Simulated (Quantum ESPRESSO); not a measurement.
**Run report: SrBeCl$_{4}$, relaxation of cell and atoms**

- system: SrBeCl$_{4}$ (6 atoms in the cell)
- method: Kohn-Sham DFT of a periodic cell, PBE, PseudoDojo 0.4.1 SR PBE standard (Quantum ESPRESSO 7.5)

The structure was built on a prototype by a generator; it need not be a known phase. The run did not end well.

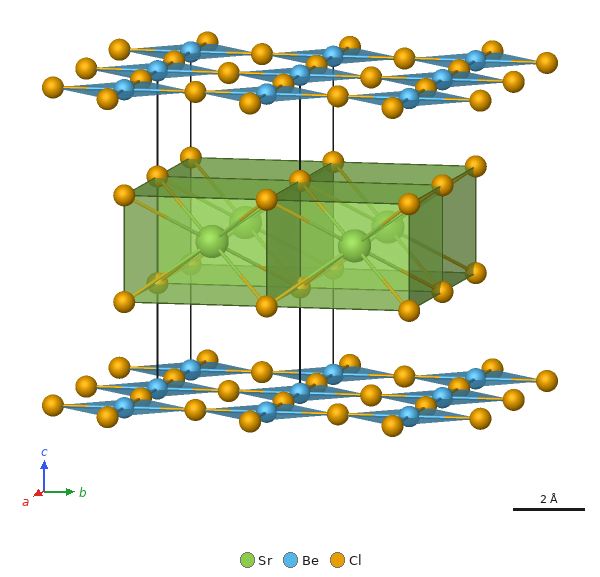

The input geometry (polyhedral view of the cell of the calculation, repeated 2 × 2 × 1, seen slightly off an axis; polyhedra are completed across the faces of the cell).

Input file
```
&CONTROL
  calculation = 'vc-relax'
  prefix = 'pwscf'
  outdir = './tmp'
  pseudo_dir = './pseudo'
  tprnfor = .true.
  tstress = .true.
  disk_io = 'low'
  nstep = 40
  forc_conv_thr = 0.0004
  etot_conv_thr = 1d-05
/
&SYSTEM
  ibrav = 0
  celldm(1) = 8
  nat = 6
  ntyp = 3
  ecutwfc = 88
  nbnd = 30
  occupations = 'smearing'
  smearing = 'fd'
  degauss = 0.00367493
/
&ELECTRONS
  conv_thr = 1.2d-09
  electron_maxstep = 120
  mixing_beta = 0.5
/
&IONS
  ion_dynamics = 'bfgs'
/
&CELL
  cell_dynamics = 'bfgs'
  press = 0
  press_conv_thr = 0.3
/
ATOMIC_SPECIES
Sr    87.6200 Sr.upf
Be     9.0122 Be.upf
Cl    35.4500 Cl.upf
CELL_PARAMETERS alat
  0.9829835625619   0.0000000000000   0.0000000000000
  0.0000000000000   0.9829835625619   0.0000000000000
  0.0000000000000   0.0000000000000   2.1558704277028
ATOMIC_POSITIONS crystal
Sr     0.5000000000    0.5000000000    0.5000000000
Be     0.0000000000    0.0000000000    0.0000000000
Cl     0.0000000000    0.0000000000    0.6677000000
Cl     0.5000000000    0.0000000000    0.0000000000
Cl     0.0000000000    0.5000000000    0.0000000000
Cl     0.0000000000    0.0000000000    0.3323000000
K_POINTS automatic
3 3 1 0 0 0
```

Machine: 1 thread of Arm Neoverse N1, 98 GiB of memory available, shared host.

Run as:
```bash
OMP_NUM_THREADS=1 pw.x -in pw.in > pw.out
```

The program's output
```
This program is part of the open-source Quantum ESPRESSO suite
     for quantum simulation of materials; please cite
         "P. Giannozzi et al., J. Phys.:Condens. Matter 21 395502 (2009);
         "P. Giannozzi et al., J. Phys.:Condens. Matter 29 465901 (2017);
         "P. Giannozzi et al., J. Chem. Phys. 152 154105 (2020);
          URL
     in publications or presentations arising from this work. More details at

     Message from routine setup:
     using ibrav=0 with symmetry is DISCOURAGED, use correct ibrav instead

     G-vector sticks info
     --------------------
     sticks:   dense  smooth     PW     G-vecs:    dense   smooth      PW
     Sum        1741    1741    481               119067   119067   16717

     Using Slab Decomposition

     bravais-lattice index     =            0
     lattice parameter (alat)  =       8.0000  a.u.
     unit-cell volume          =    1066.5596 (a.u.)^3
     number of atoms/cell      =            6
     number of atomic types    =            3
     number of electrons       =        42.00
     number of Kohn-Sham states=           30
     kinetic-energy cutoff     =      88.0000  Ry
     charge density cutoff     =     352.0000  Ry
     scf convergence threshold =      1.2E-09
     mixing beta               =       0.5000
     number of iterations used =            8  plain     mixing
     energy convergence thresh.=      1.0E-05
     force convergence thresh. =      4.0E-04
     press convergence thresh. =      3.0E-01
     Exchange-correlation= PBE
                           (   1   4   3   4   0   0   0)
     nstep                     =           40

     celldm(1)=   8.000000  celldm(2)=   0.000000  celldm(3)=   0.000000
     celldm(4)=   0.000000  celldm(5)=   0.000000  celldm(6)=   0.000000

     crystal axes: (cart. coord. in units of alat)
               a(1) = (   0.982984   0.000000   0.000000 )
               a(2) = (   0.000000   0.982984   0.000000 )
               a(3) = (   0.000000   0.000000   2.155870 )

     reciprocal axes: (cart. coord. in units 2 pi/alat)
               b(1) = (  1.017311  0.000000  0.000000 )
               b(2) = (  0.000000  1.017311  0.000000 )
               b(3) = (  0.000000  0.000000  0.463850 )

     PseudoPot. # 1 for Sr read from file:
     Sr.upf
     Pseudo is Norm-conserving + core correction, Zval = 10.0
     Generated using ONCVPSP code by D. R. Hamann
     Using radial grid of 1834 points,  6 beta functions with:
                l(1) =   0
                l(2) =   0
                l(3) =   1
                l(4) =   1
                l(5) =   2
                l(6) =   2

     PseudoPot. # 2 for Be read from file:
     Be.upf
     Pseudo is Norm-conserving, Zval =  4.0
     Generated using ONCVPSP code by D. R. Hamann
     Using radial grid of 1358 points,  4 beta functions with:
                l(1) =   0
                l(2) =   0
                l(3) =   1
                l(4) =   1

     PseudoPot. # 3 for Cl read from file:
     Cl.upf
     Pseudo is Norm-conserving + core correction, Zval =  7.0
     Generated using ONCVPSP code by D. R. Hamann
     Using radial grid of 1028 points,  6 beta functions with:
                l(1) =   0
                l(2) =   0
                l(3) =   1
                l(4) =   1
                l(5) =   2
                l(6) =   2

     atomic species   valence    mass     pseudopotential
     Sr               10.00    87.62000     Sr( 1.00)
     Be                4.00     9.01220     Be( 1.00)
     Cl                7.00    35.45000     Cl( 1.00)

     16 Sym. Ops., with inversion, found

   Cartesian axes

     site n.     atom                  positions (alat units)
         1        Sr     tau(   1) = (   0.4914918   0.4914918   1.0779352  )
         2        Be     tau(   2) = (   0.0000000   0.0000000   0.0000000  )
         3        Cl     tau(   3) = (   0.0000000   0.0000000   1.4394747  )
         4        Cl     tau(   4) = (   0.4914918   0.0000000   0.0000000  )
         5        Cl     tau(   5) = (   0.0000000   0.4914918   0.0000000  )
         6        Cl     tau(   6) = (   0.0000000   0.0000000   0.7163957  )

     number of k points=     3  Fermi-Dirac smearing, width (Ry)=  0.0037
                       cart. coord. in units 2pi/alat
        k(    1) = (   0.0000000   0.0000000   0.0000000), wk =   0.2222222
        k(    2) = (   0.0000000   0.3391037   0.0000000), wk =   0.8888889
        k(    3) = (   0.3391037   0.3391037   0.0000000), wk =   0.8888889

     Dense  grid:   119067 G-vectors     FFT dimensions: (  48,  48, 108)

     Initial potential from superposition of free atoms

     starting charge      41.9915, renormalised to      42.0000
     Starting wfcs are   23 randomized atomic wfcs +    7 random wfcs

     Self-consistent Calculation

     iteration #  1     ecut=    88.00 Ry     beta= 0.50
     Davidson diagonalization with overlap
     ethr =  1.00E-02,  avg # of iterations =  6.3

     Threshold (ethr) on eigenvalues was too large:
     Diagonalizing with lowered threshold

     Davidson diagonalization with overlap
     ethr =  5.45E-04,  avg # of iterations =  1.3

     total energy              =    -228.14449117 Ry
     estimated scf accuracy    <       0.21888797 Ry

     iteration #  2     ecut=    88.00 Ry     beta= 0.50
     Davidson diagonalization with overlap
     ethr =  5.21E-04,  avg # of iterations =  5.3

     total energy              =    -228.18794070 Ry
     estimated scf accuracy    <       0.01350092 Ry

     iteration #  3     ecut=    88.00 Ry     beta= 0.50
     Davidson diagonalization with overlap
     ethr =  3.21E-05,  avg # of iterations =  5.0

     total energy              =    -228.19044726 Ry
     estimated scf accuracy    <       0.00272065 Ry

     iteration #  4     ecut=    88.00 Ry     beta= 0.50
     Davidson diagonalization with overlap
     ethr =  6.48E-06,  avg # of iterations =  6.3

     total energy              =    -228.19083330 Ry
     estimated scf accuracy    <       0.00021167 Ry

     iteration #  5     ecut=    88.00 Ry     beta= 0.50
     Davidson diagonalization with overlap
     ethr =  5.04E-07,  avg # of iterations =  2.7

     total energy              =    -228.19086933 Ry
     estimated scf accuracy    <       0.00000924 Ry

     iteration #  6     ecut=    88.00 Ry     beta= 0.50
     Davidson diagonalization with overlap
     ethr =  2.20E-08,  avg # of iterations =  3.0

     total energy              =    -228.19087278 Ry
     estimated scf accuracy    <       0.00000048 Ry

     iteration #  7     ecut=    88.00 Ry     beta= 0.50
     Davidson diagonalization with overlap
     ethr =  1.15E-09,  avg # of iterations =  3.3

     total energy              =    -228.19087306 Ry
     estimated scf accuracy    <       0.00000006 Ry

     iteration #  8     ecut=    88.00 Ry     beta= 0.50
     Davidson diagonalization with overlap
     ethr =  1.35E-10,  avg # of iterations =  3.0

     total energy              =    -228.19087309 Ry
     estimated scf accuracy    <          4.6E-09 Ry

     iteration #  9     ecut=    88.00 Ry     beta= 0.50
     Davidson diagonalization with overlap
     ethr =  1.09E-11,  avg # of iterations =  3.0

     End of self-consistent calculation

          k = 0.0000 0.0000 0.0000 ( 14903 PWs)   bands (ev):

   -97.4314 -32.7523 -14.6897 -14.6112 -14.6112 -11.7186 -11.1947 -10.7712
    -9.5032  -1.5706  -1.5706  -0.3872  -0.1206   0.8044   0.8044   1.0322
     1.0322   2.3487   2.5888   3.2668   3.2668   5.4464   5.7735   6.7164
     7.7465   8.2584   8.7788   8.8154   8.8154  10.9775

          k = 0.0000 0.3391 0.0000 ( 14862 PWs)   bands (ev):

   -97.4314 -32.7475 -14.7432 -14.6643 -14.6001 -11.3114 -11.0295 -10.7676
   -10.1703  -1.1900  -1.0637  -0.1904   0.0715   0.2228   0.6655   0.6707
     1.1670   2.0451   2.2349   2.2733   2.4091   6.3773   7.3407   7.4448
     7.6782   8.1150   8.3200   8.6430   9.4899  10.7942

          k = 0.3391 0.3391 0.0000 ( 14870 PWs)   bands (ev):

   -97.4314 -32.7429 -14.7141 -14.6948 -14.6495 -11.1500 -10.9065 -10.7272
   -10.4101  -2.7877  -0.0532   0.0568   0.2213   0.2667   0.3564   0.3632
     1.0627   1.5717   2.0250   2.2089   4.0799   7.2860   7.7772   7.8787
     8.1704   8.2341   8.3460   8.5314   9.1737   9.9453

     the Fermi energy is     4.7978 ev

!    total energy              =    -228.19087309 Ry
     estimated scf accuracy    <          4.0E-10 Ry
     smearing contrib. (-TS)   =      -0.00000006 Ry
     internal energy E=F+TS    =    -228.19087303 Ry

     The total energy is F=E-TS. E is the sum of the following terms:
     one-electron contribution =     -69.50130666 Ry
     hartree contribution      =      44.56668378 Ry
     xc contribution           =     -57.53066410 Ry
     ewald contribution        =    -145.72558605 Ry

     convergence has been achieved in   9 iterations

     Forces acting on atoms (cartesian axes, Ry/au):

     atom    1 type  1   force =     0.00000000    0.00000000    0.00000000
     atom    2 type  2   force =     0.00000000    0.00000000    0.00000000
     atom    3 type  3   force =     0.00000000    0.00000000    0.00039231
     atom    4 type  3   force =     0.00000000    0.00000000    0.00000000
     atom    5 type  3   force =     0.00000000    0.00000000    0.00000000
     atom    6 type  3   force =     0.00000000    0.00000000   -0.00039231

     Total force =     0.000555     Total SCF correction =     0.000010

     Computing stress (Cartesian axis) and pressure

          total   stress  (Ry/bohr**3)                   (kbar)     P=        0.54
   0.00001188   0.00000000   0.00000000            1.75        0.00        0.00
   0.00000000   0.00001188   0.00000000            0.00        1.75        0.00
   0.00000000   0.00000000  -0.00001269            0.00        0.00       -1.87

     BFGS Geometry Optimization
     Energy error            =      1.2E-05 Ry
     Gradient error          =      3.9E-04 Ry/Bohr
     Cell gradient error     =      1.9E+00 kbar

     number of scf cycles    =   1
     number of bfgs steps    =   0

     enthalpy           new  =    -228.1908730880 Ry

     new trust radius        =       0.0020719314 bohr
     new conv_thr            =       0.0000000012 Ry

     new unit-cell volume =   1066.85455 a.u.^3 (   158.09153 Ang^3 )
     density =      2.50441 g/cm^3

CELL_PARAMETERS (alat=  8.00000000)
   0.983275440   0.000000000   0.000000000
   0.000000000   0.983275440   0.000000000
   0.000000000   0.000000000   2.155186555

ATOMIC_POSITIONS (crystal)
Sr               0.5000000000        0.5000000000        0.5000000000
Be               0.0000000000        0.0000000000        0.0000000000
Cl               0.0000000000        0.0000000000        0.6677227464
Cl               0.5000000000        0.0000000000        0.0000000000
Cl               0.0000000000        0.5000000000        0.0000000000
Cl               0.0000000000        0.0000000000        0.3322772536

     NEW-OLD atomic charge density approx. for the potential
     New effective cutoffs (rho, wfc):  352.04   88.00

     Self-consistent Calculation

     iteration #  1     ecut=    88.00 Ry     beta= 0.50
     Davidson diagonalization with overlap
     ethr =  1.00E-06,  avg # of iterations =  2.0

     Threshold (ethr) on eigenvalues was too large:
     Diagonalizing with lowered threshold

     Davidson diagonalization with overlap
     ethr =  5.64E-10,  avg # of iterations =  5.0

     total energy              =    -228.19088448 Ry
     estimated scf accuracy    <       0.00000031 Ry

[... 71 further cycles ...]
     iteration #  8     ecut=    88.00 Ry     beta= 0.50
     Davidson diagonalization with overlap
     ethr =  1.53E-12,  avg # of iterations =  4.0

     End of self-consistent calculation

          k = 0.0000 0.0000 0.0000 ( 14903 PWs)   bands (ev):

   -97.3353 -32.7161 -14.6461 -14.5752 -14.5752 -11.5295 -11.0567 -10.6721
    -9.3692  -1.3336  -1.3336  -0.3195   0.0102   0.8861   0.8861   1.1270
     1.1270   2.5747   2.7081   3.3750   3.3750   5.5462   5.8197   6.7621
     7.8642   8.2646   8.8300   8.8300   8.9143  11.1695

          k = 0.0000 0.3363 0.0000 ( 14862 PWs)   bands (ev):

   -97.3353 -32.7119 -14.6955 -14.6236 -14.5650 -11.1808 -10.8620 -10.6671
    -9.9960  -0.9663  -0.9505  -0.0603   0.1921   0.3102   0.7503   0.7773
     1.2562   2.2405   2.3760   2.4254   2.6113   6.4809   7.4206   7.4717
     7.7143   8.1513   8.3678   8.7196   9.7281  10.9029

          k = 0.3363 0.3363 0.0000 ( 14870 PWs)   bands (ev):

   -97.3353 -32.7078 -14.6690 -14.6515 -14.6104 -11.0709 -10.7007 -10.6291
   -10.2261  -2.5732   0.0459   0.1662   0.3101   0.4314   0.4566   0.4788
     1.1840   1.7193   2.2209   2.3999   4.1600   7.3677   7.8462   7.9293
     8.1905   8.3824   8.5544   8.5590   9.2526  10.0070

     the Fermi energy is     4.8876 ev

!    total energy              =    -228.19114852 Ry
     estimated scf accuracy    <          2.1E-11 Ry
     smearing contrib. (-TS)   =      -0.00000005 Ry
     internal energy E=F+TS    =    -228.19114847 Ry

     The total energy is F=E-TS. E is the sum of the following terms:
     one-electron contribution =     -67.27626176 Ry
     hartree contribution      =      43.62433232 Ry
     xc contribution           =     -57.51395436 Ry
     ewald contribution        =    -147.02526468 Ry

     convergence has been achieved in   8 iterations

     Forces acting on atoms (cartesian axes, Ry/au):

     atom    1 type  1   force =     0.00000000    0.00000000    0.00000000
     atom    2 type  2   force =     0.00000000    0.00000000    0.00000000
     atom    3 type  3   force =     0.00000000    0.00000000    0.00207896
     atom    4 type  3   force =     0.00000000    0.00000000    0.00000000
     atom    5 type  3   force =     0.00000000    0.00000000    0.00000000
     atom    6 type  3   force =     0.00000000    0.00000000   -0.00207896

     Total force =     0.002940     Total SCF correction =     0.000014

     Computing stress (Cartesian axis) and pressure

          total   stress  (Ry/bohr**3)                   (kbar)     P=       -3.69
  -0.00003198   0.00000000   0.00000000           -4.70        0.00        0.00
   0.00000000  -0.00003198   0.00000000            0.00       -4.70        0.00
   0.00000000   0.00000000  -0.00001123            0.00        0.00       -1.65

     Energy error            =      6.6E-05 Ry
     Gradient error          =      2.1E-03 Ry/Bohr
     Cell gradient error     =      4.7E+00 kbar

     number of scf cycles    =  11
     number of bfgs steps    =  10

     enthalpy           old  =    -228.1910821426 Ry
     enthalpy           new  =    -228.1911485153 Ry

     CASE: enthalpy          _new < enthalpy          _old

     new trust radius        =       0.0895424482 bohr
     new conv_thr            =            6.2E-11 Ry

     new unit-cell volume =   1046.50616 a.u.^3 (   155.07621 Ang^3 )
     density =      2.55311 g/cm^3

CELL_PARAMETERS (alat=  8.00000000)
   0.993705713   0.000000000   0.000000000
   0.000000000   0.993705713   0.000000000
   0.000000000   0.000000000   2.069932833

ATOMIC_POSITIONS (crystal)
Sr               0.5000000000        0.5000000000        0.5000000000
Be               0.0000000000        0.0000000000        0.0000000000
Cl               0.0000000000        0.0000000000        0.6725103742
Cl               0.5000000000        0.0000000000        0.0000000000
Cl               0.0000000000        0.5000000000        0.0000000000
Cl               0.0000000000        0.0000000000        0.3274896258

     NEW-OLD atomic charge density approx. for the potential
     New effective cutoffs (rho, wfc):  380.71   94.70

     Self-consistent Calculation

     iteration #  1     ecut=    88.00 Ry     beta= 0.50
     Davidson diagonalization with overlap
     ethr =  1.00E-06,  avg # of iterations =  6.3

     total energy              =    -228.19118510 Ry
     estimated scf accuracy    <       0.00020343 Ry

     iteration #  2     ecut=    88.00 Ry     beta= 0.50
     Davidson diagonalization with overlap
     ethr =  4.84E-07,  avg # of iterations =  2.0

     total energy              =    -228.19123985 Ry
     estimated scf accuracy    <       0.00001934 Ry

     iteration #  3     ecut=    88.00 Ry     beta= 0.50
     Davidson diagonalization with overlap
     ethr =  4.60E-08,  avg # of iterations =  2.0

     total energy              =    -228.19124309 Ry
     estimated scf accuracy    <       0.00000296 Ry

     iteration #  4     ecut=    88.00 Ry     beta= 0.50
     Davidson diagonalization with overlap
     ethr =  7.05E-09,  avg # of iterations =  3.0

     total energy              =    -228.19124369 Ry
     estimated scf accuracy    <       0.00000071 Ry

     iteration #  5     ecut=    88.00 Ry     beta= 0.50
     Davidson diagonalization with overlap
     ethr =  1.69E-09,  avg # of iterations =  2.0

     total energy              =    -228.19124376 Ry
     estimated scf accuracy    <       0.00000009 Ry

     iteration #  6     ecut=    88.00 Ry     beta= 0.50
     Davidson diagonalization with overlap
     ethr =  2.16E-10,  avg # of iterations =  3.7

     total energy              =    -228.19124379 Ry
     estimated scf accuracy    <       0.00000006 Ry

     iteration #  7     ecut=    88.00 Ry     beta= 0.50
     Davidson diagonalization with overlap
     ethr =  1.47E-10,  avg # of iterations =  2.0

     total energy              =    -228.19124380 Ry
     estimated scf accuracy    <          1.8E-09 Ry

     iteration #  8     ecut=    88.00 Ry     beta= 0.50
     Davidson diagonalization with overlap
     ethr =  4.36E-12,  avg # of iterations =  4.0

     total energy              =    -228.19124380 Ry
     estimated scf accuracy    <          9.9E-10 Ry

     iteration #  9     ecut=    88.00 Ry     beta= 0.50
     Davidson diagonalization with overlap
```

Outcome

```csv
quantity,value
outcome,stopped at the time limit
space group (tolerance 0.01 Å),P4/mmm (123)
wall time,6.9 min
peak memory,0.19 GiB
```

The run was cut off by its time limit, so the output is incomplete. Points of doubt noted for this run: coarse mesh.
